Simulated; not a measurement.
# SnGeN2: one candidate of a structure search, part 3 of 3

The task: take a trial cell of SnGeN2 to zero force and stress.

DFT PBE, scalar-relativistic, plane waves, PAW. The steps go on from the part before.

## 4. Full relaxation

The end of the coarse run is made exact in the group found at a tolerance of 0.06 Å and reduced to its primitive cell.

Input file input.yaml:

```yaml
crystal:
  lattice:
    - [4.4925820807, 0.0, 0.0]
    - [-2.2462910403, 3.8906902104, 0.0]
    - [0.0, 0.0, 3.879235178]
  atoms:
    - { symbol: Sn, position: [0.3333333333, 0.6666666667, 0.5] }
    - { symbol: Ge, position: [0.6666666667, 0.3333333333, 0.5] }
    - { symbol: "N", position: [0.0, 0.0, 0.0] }
    - { symbol: "N", position: [0.6666666667, 0.3333333333, 0.0] }
basis:
  ecutwfc: 420
kpoints:
  mp_grid: { grid: [12, 12, 12] }
hamiltonian:
  xc: pbe
scf:
  occupations: { method: gaussian, width: 0.1 }
output:
  forces: true
  stress: true
  eigenvalues: true
  write_density: true
  write_potential: true
  elf: true
  volumetric_format: npy
relax:
  adjacent_minimum: "off"
  f_tol: 0.01
  max_steps: 80
  cell: { stress_tol: 0.05 }
```

Started as:

```console
$ dft run input.yaml --threads 1 --pin off --max-ram 2560MiB --backend cpu --events-out ev --progress --plain --runs-dir out
```

What it wrote:

```text
Warning: RAYON_NUM_THREADS=1 ignored (pool sized by the plan → 1); use --threads N
Engine: dft, x86_64-unknown-linux-gnu
Pseudopotentials: kind: paw
Pseudopotential: Sn, paw, valence charge 14, recommended cutoff 420 eV (normal), Sn.paw
Pseudopotential: Ge, paw, valence charge 14, recommended cutoff 420 eV (normal), Ge.paw
Pseudopotential: N, paw, valence charge 5, recommended cutoff 420 eV (normal), N.paw
Functional definition: PBE
  parameter kappa = 0.804
  parameter beta = 0.06672455060314922
  exchange = pbe_x(kappa = kappa, mu = beta*pi^2/3)
  correlation = pbe_c(beta = beta)
Crystal: 4 atoms, lattice volume = 67.806 Å³
Basis set: ecut = 420 eV, 1315 PW (Γ), exchange–correlation on 64×64×54 points (8 copies of the dense FFT grid, shifted against one another)
Bands: 23, of which v1, the nominal top of the filled ones, is band 19 counted from 1 (18 counted from 0)
Symmetry: 12 space group operations
Space group: P-6m2 (ITA 187), of the structure as read, at distance tolerance 4.1e-5 Å
k-points: 133 of 1728 (time reversal used)
Non-local potential: Sn, projectors of the file, l = 0: 2, l = 1: 2, l = 2: 2, l = 3: 2
Non-local potential: Ge, projectors of the file, l = 0: 2, l = 1: 2, l = 2: 3, l = 3: 1
Non-local potential: N, projectors of the file, l = 0: 2, l = 1: 2, l = 2: 1
PAW form: soft (Blöchl's): semilocal exchange-correlation on the pseudo side does not see the compensation charge
PAW one-centre angular grid: Sn, 590 points (default); XC on 64 Gauss nodes
PAW one-centre angular grid: Ge, 590 points (default); XC on 64 Gauss nodes
PAW one-centre angular grid: N, 110 points (default); XC on 64 Gauss nodes
Initial density: superposition of atomic densities (neutral atoms: chi_scale 0, normalization atom), corrected by the library's trained network
Initial wavefunctions: pseudopotential atomic-orbital guess
Functional: x = pbe(κ = 0.804, μ = 0.2195149727645171), c = pbe(β = 0.06672455060314922)
SCF iter   1: F=—  HF=-11078.932855 eV  |F-HF|=—  |Δ(HF+E_count)|=         —  Δρ=1.16e-2  dr2=8.05e-2  ethr=1.77e-3  ⟨swp⟩=6.1  Hψ=14336  notcnv=0
preconditioner: auto → Kerker (q_TF=auto, 2.477 Å⁻¹)  [metal: Δε(μ)=0.006 eV  Ē_g=16.657 eV  σ=0.100 eV  W_gap=0.03  n_scr=20 (ndim 8)  ℏωp=27.8 eV  f_vac=0.000  D(μ)=2.61/eV (n_scr^D=20)]
SCF iter   2: F=—  HF=-11078.923999 eV  |F-HF|=—  |Δ(HF+E_count)|=   8.86e-3  Δρ=5.47e-3  dr2=2.09e-2  ethr=2.12e-4  ⟨swp⟩=1.0  Hψ=4127  notcnv=0
SCF iter   3: F=—  HF=-11078.921763 eV  |F-HF|=—  |Δ(HF+E_count)|=   2.24e-3  Δρ=9.21e-4  dr2=4.90e-4  ethr=5.51e-5  ⟨swp⟩=1.2  Hψ=3322  notcnv=0
SCF iter   4: F=—  HF=-11078.921603 eV  |F-HF|=—  |Δ(HF+E_count)|=   1.60e-4  Δρ=4.88e-4  dr2=1.39e-4  ethr=1.29e-6  ⟨swp⟩=2.0  Hψ=5233  notcnv=0
SCF iter   5: F=—  HF=-11078.921592 eV  |F-HF|=—  |Δ(HF+E_count)|=   1.13e-5  Δρ=1.24e-4  dr2=1.41e-5  ethr=3.67e-7  ⟨swp⟩=2.4  Hψ=5066  notcnv=0
SCF iter   6: F=—  HF=-11078.921564 eV  |F-HF|=—  |Δ(HF+E_count)|=   2.80e-5  Δρ=5.87e-5  dr2=4.39e-6  ethr=3.71e-8  ⟨swp⟩=2.0  Hψ=3722  notcnv=0
SCF iter   7: F=—  HF=-11078.921565 eV  |F-HF|=—  |Δ(HF+E_count)|=   5.07e-7  Δρ=2.32e-5  dr2=4.36e-7  ethr=1.16e-8  ⟨swp⟩=2.0  Hψ=5488  notcnv=0
SCF iter   8: F=-11078.921565 eV  HF=-11078.921565 eV  |F-HF|=1.09e-8  |Δ(HF+E_count)|=   5.49e-8  Δρ=6.34e-6  dr2=4.69e-8  ethr=2.63e-10  ⟨swp⟩=9.8  Hψ=21837  notcnv=0
SCF 1 converged in 8 iterations: F = -11078.921565 eV  dr2 = 4.69e-8
relax step   1: F+E_penalty+E_count = -11078.92156459 eV  Δ(F+E_penalty+E_count) = +0.000e0 eV  max|allowed force component| = 1.758e-16 eV/Å  Δτ_max = 0.0000 Å  P = -0.478 GPa  Ω = 67.806 Å³  (8 SCF iters, dr2 threshold 1.00e-7 eV, accepted)
Crystal: 4 atoms, lattice volume = 68.387 Å³
Initial density: handed on by an earlier stage of this run
Initial wavefunctions: those handed on with the density
iter 1 solved again at ethr=3.76e-5 eV; its pass at ethr=3.10e-3 eV (dr2=1.43e-2 eV) is discarded
SCF iter   1: F=—  HF=-11078.938287 eV  |F-HF|=—  |Δ(HF+E_count)|=         —  Δρ=3.96e-3  dr2=1.46e-2  ethr=3.76e-5  ⟨swp⟩=1.0  Hψ=16464  notcnv=0
preconditioner: auto → Kerker (q_TF=auto, 2.474 Å⁻¹)  [metal: Δε(μ)=0.013 eV  Ē_g=16.585 eV  σ=0.100 eV  W_gap=0.07  n_scr=20 (ndim 8)  ℏωp=27.7 eV  f_vac=0.000  D(μ)=2.83/eV (n_scr^D=20)]
SCF iter   2: F=—  HF=-11078.936611 eV  |F-HF|=—  |Δ(HF+E_count)|=   1.68e-3  Δρ=1.93e-3  dr2=3.94e-3  ethr=3.76e-5  ⟨swp⟩=1.0  Hψ=3059  notcnv=0
SCF iter   3: F=—  HF=-11078.935926 eV  |F-HF|=—  |Δ(HF+E_count)|=   6.85e-4  Δρ=3.59e-4  dr2=1.31e-4  ethr=1.04e-5  ⟨swp⟩=1.3  Hψ=3383  notcnv=0
SCF iter   4: F=—  HF=-11078.935872 eV  |F-HF|=—  |Δ(HF+E_count)|=   5.36e-5  Δρ=1.58e-4  dr2=1.82e-5  ethr=3.44e-7  ⟨swp⟩=2.0  Hψ=5415  notcnv=0
SCF iter   5: F=—  HF=-11078.935859 eV  |F-HF|=—  |Δ(HF+E_count)|=   1.30e-5  Δρ=5.70e-5  dr2=3.09e-6  ethr=4.79e-8  ⟨swp⟩=2.0  Hψ=5302  notcnv=0
SCF iter   6: F=-11078.935860 eV  HF=-11078.935860 eV  |F-HF|=4.82e-8  |Δ(HF+E_count)|=   5.65e-7  Δρ=1.85e-5  dr2=2.70e-7  ethr=1.05e-9  ⟨swp⟩=7.4  Hψ=21549  notcnv=0
SCF 2 converged in 6 iterations: F = -11078.935860 eV  dr2 = 2.70e-7
relax step   2: F+E_penalty+E_count = -11078.93585966 eV  Δ(F+E_penalty+E_count) = -1.430e-2 eV  max|allowed force component| = 1.411e-16 eV/Å  Δτ_max = 0.0000 Å  P = -0.920 GPa  Ω = 68.387 Å³  energy of the carried Pulay correction = -9.566e-4 eV  (6 SCF iters, dr2 threshold 4.00e-7 eV, accepted)
Crystal: 4 atoms, lattice volume = 67.038 Å³
Basis set: ecut = 420 eV, 1303 PW (Γ), exchange–correlation on 64×64×54 points (8 copies of the dense FFT grid, shifted against one another)
iter 1 solved again at ethr=2.09e-4 eV; its pass at ethr=3.10e-3 eV (dr2=7.96e-2 eV) is discarded
SCF iter   1: F=—  HF=-11078.952466 eV  |F-HF|=—  |Δ(HF+E_count)|=         —  Δρ=9.20e-3  dr2=7.97e-2  ethr=2.09e-4  ⟨swp⟩=1.0  Hψ=16595  notcnv=0
preconditioner: auto → Kerker (q_TF=auto, 2.482 Å⁻¹)  [metal: Δε(μ)=0.013 eV  Ē_g=16.689 eV  σ=0.100 eV  W_gap=0.07  n_scr=20 (ndim 8)  ℏωp=28.0 eV  f_vac=0.000  D(μ)=2.64/eV (n_scr^D=20)]
SCF iter   2: F=—  HF=-11078.945512 eV  |F-HF|=—  |Δ(HF+E_count)|=   6.95e-3  Δρ=4.51e-3  dr2=2.09e-2  ethr=2.09e-4  ⟨swp⟩=1.0  Hψ=3059  notcnv=0
SCF iter   3: F=—  HF=-11078.943170 eV  |F-HF|=—  |Δ(HF+E_count)|=   2.34e-3  Δρ=5.45e-4  dr2=1.41e-4  ethr=5.50e-5  ⟨swp⟩=1.2  Hψ=3097  notcnv=0
SCF iter   4: F=—  HF=-11078.943198 eV  |F-HF|=—  |Δ(HF+E_count)|=   2.78e-5  Δρ=1.39e-4  dr2=8.34e-6  ethr=3.70e-7  ⟨swp⟩=2.1  Hψ=5583  notcnv=0
SCF iter   5: F=—  HF=-11078.943184 eV  |F-HF|=—  |Δ(HF+E_count)|=   1.44e-5  Δρ=5.02e-5  dr2=2.39e-6  ethr=2.20e-8  ⟨swp⟩=2.0  Hψ=5504  notcnv=0
SCF iter   6: F=-11078.943184 eV  HF=-11078.943184 eV  |F-HF|=6.55e-9  |Δ(HF+E_count)|=   6.45e-7  Δρ=1.64e-5  dr2=2.47e-7  ethr=1.05e-9  ⟨swp⟩=7.5  Hψ=20895  notcnv=0
SCF 3 converged in 6 iterations: F = -11078.943184 eV  dr2 = 2.47e-7
relax step   3: F+E_penalty+E_count = -11078.94318434 eV  Δ(F+E_penalty+E_count) = -7.325e-3 eV  max|allowed force component| = 1.060e-16 eV/Å  Δτ_max = 0.0000 Å  P = +1.150 GPa  Ω = 67.038 Å³  energy of the carried Pulay correction = +1.577e-3 eV  (6 SCF iters, dr2 threshold 4.00e-7 eV, accepted)
[... 12 lines left out ...]
relax step   4: F+E_penalty+E_count = -11078.94577474 eV  Δ(F+E_penalty+E_count) = -2.590e-3 eV  max|allowed force component| = 8.095e-17 eV/Å  Δτ_max = 0.0000 Å  P = -0.051 GPa  Ω = 67.904 Å³  energy of the carried Pulay correction = -1.456e-5 eV  (6 SCF iters, dr2 threshold 4.00e-7 eV, accepted)
[... 12 lines left out ...]
relax step   5: F+E_penalty+E_count = -11078.94585109 eV  Δ(F+E_penalty+E_count) = -7.634e-5 eV  max|allowed force component| = 9.136e-17 eV/Å  Δτ_max = 0.0000 Å  P = -0.000 GPa  Ω = 67.874 Å³  energy of the carried Pulay correction = +4.330e-5 eV  (6 SCF iters, dr2 threshold 4.85e-8 eV, accepted)
[... 11 lines left out ...]
relax step   6: F+E_penalty+E_count = -11078.94642442 eV  Δ(F+E_penalty+E_count) = -5.733e-4 eV  max|allowed force component| = 6.476e-17 eV/Å  Δτ_max = 0.0000 Å  P = +0.010 GPa  Ω = 67.874 Å³  stress off target by 7.12e-2 GPa  SCF on the basis re-selected at this cell (its energy is not comparable with the rows above)  (7 SCF iters)
[... 12 lines left out ...]
relax step   7: F+E_penalty+E_count = -11078.94639744 eV  Δ(F+E_penalty+E_count) = +2.698e-5 eV  max|allowed force component| = 1.336e-16 eV/Å  Δτ_max = 0.0000 Å  P = +0.001 GPa  Ω = 67.899 Å³  energy of the carried Pulay correction = -4.214e-5 eV  (6 SCF iters, dr2 threshold 1.27e-8 eV, accepted)
iter 1 solved again at ethr=2.54e-7 eV; its pass at ethr=3.10e-3 eV (dr2=9.66e-5 eV) is discarded
SCF iter   1: F=—  HF=-11078.946272 eV  |F-HF|=—  |Δ(HF+E_count)|=         —  Δρ=1.55e-4  dr2=3.48e-7  ethr=2.54e-7  ⟨swp⟩=2.4  Hψ=21210  notcnv=0
preconditioner: auto → Kerker (q_TF=auto, 2.477 Å⁻¹)  [metal: Δε(μ)=0.006 eV  Ē_g=16.654 eV  σ=0.100 eV  W_gap=0.03  n_scr=20 (ndim 8)  ℏωp=27.8 eV  f_vac=0.000  D(μ)=2.65/eV (n_scr^D=20)]
SCF iter   2: F=—  HF=-11078.946391 eV  |F-HF|=—  |Δ(HF+E_count)|=   1.19e-4  Δρ=7.88e-5  dr2=8.77e-8  ethr=9.17e-10  ⟨swp⟩=2.3  Hψ=5669  notcnv=0
SCF iter   3: F=—  HF=-11078.946435 eV  |F-HF|=—  |Δ(HF+E_count)|=   4.46e-5  Δρ=3.15e-6  dr2=1.41e-9  ethr=2.31e-10  ⟨swp⟩=2.0  Hψ=4017  notcnv=0
SCF iter   4: F=—  HF=-11078.946435 eV  |F-HF|=—  |Δ(HF+E_count)|=   5.49e-8  Δρ=7.27e-7  dr2=2.84e-10  ethr=3.70e-12  ⟨swp⟩=2.0  Hψ=5560  notcnv=0
SCF iter   5: F=—  HF=-11078.946435 eV  |F-HF|=—  |Δ(HF+E_count)|=  4.13e-10  Δρ=3.26e-7  dr2=9.97e-11  ethr=1.00e-12  ⟨swp⟩=2.0  Hψ=3724  notcnv=0
SCF iter   6: F=-11078.946435 eV  HF=-11078.946435 eV  |F-HF|=0.00e0  |Δ(HF+E_count)|=  4.73e-11  Δρ=9.86e-8  dr2=1.24e-11  ethr=1.00e-12  ⟨swp⟩=6.0  Hψ=13188  notcnv=0
SCF 8 converged in 6 iterations: F = -11078.946435 eV  dr2 = 1.24e-11
relax step   8: F+E_penalty+E_count = -11078.94643538 eV  Δ(F+E_penalty+E_count) = -3.793e-5 eV  max|allowed force component| = 1.197e-16 eV/Å  Δτ_max = 0.0000 Å  P = +0.001 GPa  Ω = 67.899 Å³  stress off target by 2.59e-3 GPa  SCF on the basis re-selected at this cell (its energy is not comparable with the rows above)  (6 SCF iters)
basis re-selected at this cell: Δ(F+E_penalty+E_count) = -3.793e-5 eV, ΔP = +0.000 GPa vs the last step (what re-selecting the basis moved, of the pressure what is left beyond the Pulay correction that the steps carried, after the strain that the cell walked since its last selection, with what the two solves' SCF thresholds leave and, on support functions, any second-order correction that the steps lacked; it is no measure of the basis error at this ecutwfc). This SCF's stress stands 2.59e-3 GPa from its target on what of the cell is left free (relax.cell.stress_tol is 5.00e-2 GPa) and its largest allowed force component is 1.20e-16 eV/Å (relax.f_tol is 1.00e-2 eV/Å): within both
SCF converged after 6 iterations
Free energy (F): -11078.946435 eV
Harris-Foulkes:  -11078.946435 eV  (|F-HF|=0.00e0)
Internal energy: -11078.933170 eV  (E = F + TS)
E sigma→0 (E₀):  -11078.939803 eV
Entropy (-TS):   -0.013266 eV (-3.316 meV/atom)
Fermi energy:    7.993313 eV
--- Per-component energies (eV) ---
  E_band       = -260.925464
  E_kinetic    = 539.719963
  E_local      = -3791.398525  (includes V_loc(G=0)·N_el)
  E_nonlocal   = 481.260621
  E_hartree    = 1758.191675
  E_xc         = -572.421838
  E_vxc        = -305.347451  (∫ρ·V_xc dr)
  E_paw        = -6407.121039  (= ΣΔE_a)
  E_vpaw       = -701.543984  (= ΣTr[D̂ρ^β])
  E_aug_tail   = 0.000447  (compensation charges beyond the density's cutoff)
  E_ewald      = -3087.164473
  E_smearing   = -0.013266  (= −TS)
  E_closure    = -0.000000  (closes the sum)
  Σ components = -11078.946435   (vs F -11078.946435, Δ=0.00e0)
--- Forces (eV/Å), atoms counted from 1 ---
  atom   1  Sn    -0.00000000    -0.00000000     0.00000000
  atom   2  Ge     0.00000000    -0.00000000     0.00000000
  atom   3  N     -0.00000000    -0.00000000     0.00000000
  atom   4  N      0.00000000     0.00000000    -0.00000000
  max |Σ_I F_I| component: 2.84e-16 eV/Å
--- Stress (GPa, compression-positive) ---
        0.002586      -0.000000      -0.000000
       -0.000000       0.002586      -0.000000
       -0.000000      -0.000000      -0.001955
  P = ⅓ Tr σ = 0.0011 GPa (0.011 kbar)
--- Band table (eV; the first three rows and the last of 133) ---
  k-point 0: bands = ["-16.7209", "-16.6434", "-16.6434", "-16.5504", "-16.5504", "-13.5457", "-13.4468", "-13.4468", "-13.4296", "-13.4296", "-7.4748", "-3.6385", "0.4468", "2.0306", "4.2207", "4.2207", "6.6831", "6.6831", "6.9209", "7.6699", "10.1080", "10.1080", "12.5949"]
  k-point 1: bands = ["-16.7172", "-16.6434", "-16.6434", "-16.5510", "-16.5510", "-13.5430", "-13.4476", "-13.4476", "-13.4295", "-13.4295", "-7.4367", "-3.6315", "-0.0129", "2.3827", "4.2781", "4.2781", "6.7158", "6.7158", "7.1568", "7.6395", "9.9871", "9.9871", "12.1748"]
  k-point 2: bands = ["-16.7070", "-16.6434", "-16.6434", "-16.5525", "-16.5525", "-13.5356", "-13.4499", "-13.4499", "-13.4291", "-13.4291", "-7.3258", "-3.6120", "-0.8516", "2.9286", "4.4465", "4.4465", "6.8081", "6.8081", "7.4255", "7.9747", "9.6439", "9.6439", "11.2605"]
  k-point 132: bands = ["-16.6635", "-16.6541", "-16.6462", "-16.5602", "-16.5580", "-13.4921", "-13.4675", "-13.4615", "-13.4292", "-13.3991", "-6.3988", "-3.9371", "-2.0057", "1.1965", "3.9147", "4.1247", "6.2662", "7.4002", "8.7086", "8.8218", "8.8782", "9.6683", "12.2316"]
--- Relaxed structure (6 steps of the walk, 6 accepted, 2 SCFs on fresh bases) ---
  F+E_penalty+E_count = -11078.94643538 eV   max|allowed force component| = 1.197e-16 eV/Å   (the final SCF, on the basis selected at the relaxed cell)
  cell:  # Å, volume = 67.8987 Å³
    - [4.546377479570737, -2.9213192759152784e-11, -8.494203357057838e-19]
    - [-2.273188739760069, 3.937278392516332, 4.2471016784816346e-19]
    - [-7.334537662350101e-19, -1.647036525269773e-33, 3.7931459763068966]
  atoms:
    - { symbol: Sn, position: [0.3333333333333333, 0.6666666666666667, 0.49999999999999994] }
    - { symbol: Ge, position: [0.6666666666666666, 0.33333333333333326, 0.49999999999999994] }
    - { symbol: N, position: [-3.2381504885438916e-17, -1.8503717076008878e-17, -4.137263008504034e-34] }
    - { symbol: N, position: [0.6666666666666666, 0.33333333333333326, 2.407412430484045e-35] }
```

Wall time 2.7 min (1 thread of Intel Xeon at 2.70GHz, shared host); peak memory 0.55 GiB.

The steps of the relaxation:

```
step  energy from step 1 (eV/cell)  largest force component (eV/Å)  pressure (GPa)  volume (Å³)
   1                        0.0000                          0.0000           -0.48        67.81
   2                       -0.0143                          0.0000           -0.92        68.39
   3                       -0.0216                          0.0000            1.15        67.04
   4                       -0.0242                          0.0000           -0.05        67.90
   5                       -0.0243                          0.0000            0.00        67.87
   6                       -0.0249                          0.0000            0.01        67.87
   7                       -0.0248                          0.0000            0.00        67.90
   8                       -0.0249                          0.0000            0.00        67.90
```

Step 1 is the start. Steps 6, 8 each repeat the geometry before them on a plane-wave basis chosen anew, so the energy can jump there without any move.

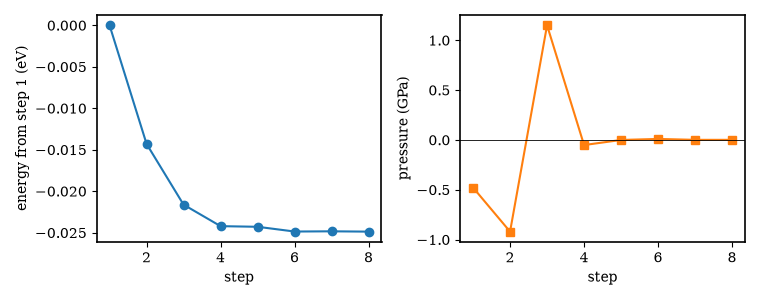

Energy and pressure along the relaxation.

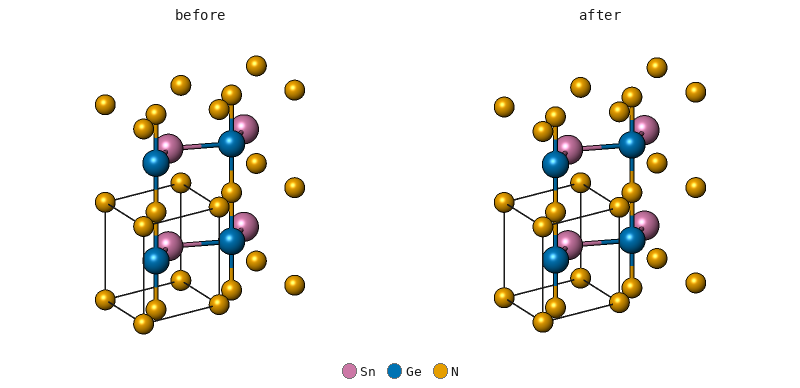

Before and after, at one scale.

|  | before | after | change |
| --- | --- | --- | --- |
| a (Å) | 4.493 | 4.546 | +1.2 % |
| b (Å) | 4.493 | 4.546 | +1.2 % |
| c (Å) | 3.879 | 3.793 | -2.2 % |
| volume (Å³/atom) | 16.95 | 16.97 | +0.1 % |
| shortest distance (Å) | 1.940 | 1.897 | -2.2 % |
| space group (0.01 Å) | P-6m2 | P-6m2 | same |

Forces and stress were held to the start's 12 operations: a distortion of lower symmetry was not tested.

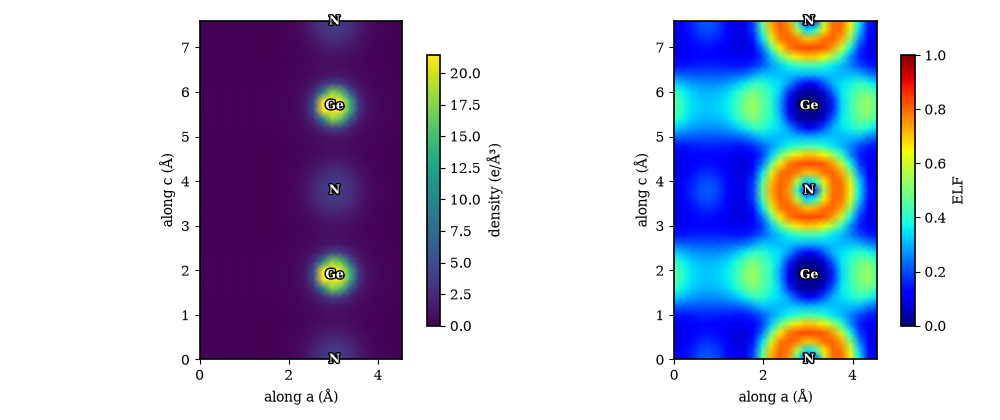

Density (left) and ELF (right) in a lattice plane of the grid's cell (edges 4.55 and 3.79 Å, at 0.333 of the third edge), which holds Ge and N. Only atoms in the plane are labelled; the density scale stops at 21.42 e/Å³. Both are smooth fields of the valence electrons: close to the nuclei they are not physical.

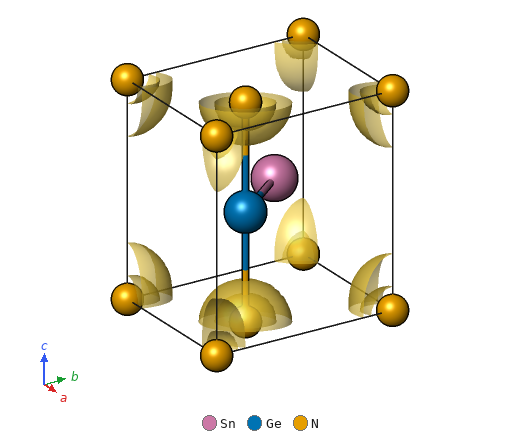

Surface of ELF = 0.78, drawn in one cell.

Maxima of ELF outside the ion cores: 0.89 beside N, off the lines to its neighbours, 0.6 Å from N; 0.84 in the shell around N, 0.6 Å from N; 0.63 on the Ge–Sn line, 1.1 Å from Ge.

## 5. What came out

The summary covers parts 1 to 3. Changes of volume or cell count from the first structure of part 1.

| quantity | value |
| --- | --- |
| symmetry at the end (tolerance 0.05 Å) | space group P-6m2 (No. 187) |
| conventional cell | a = 4.546 Å, b = 4.546 Å, c = 3.793 Å, α = 90.00°, β = 90.00°, γ = 120.00° |
| volume | 16.97 Å³/atom |
| energy over the elements (uncorrected; H, N, O, F and Cl as molecules), grey Sn | +2.07 eV/atom |
| gap on the mesh | none (metal) |

**Reading.** The space group P-6m2 (No. 187) is kept, and the volume per atom shrinks by 10.0 % from the first guess. The formation energy is positive, so the separate elements lie lower. No finished test with a distortion of lower symmetry is shown, so the end may be a saddle point.
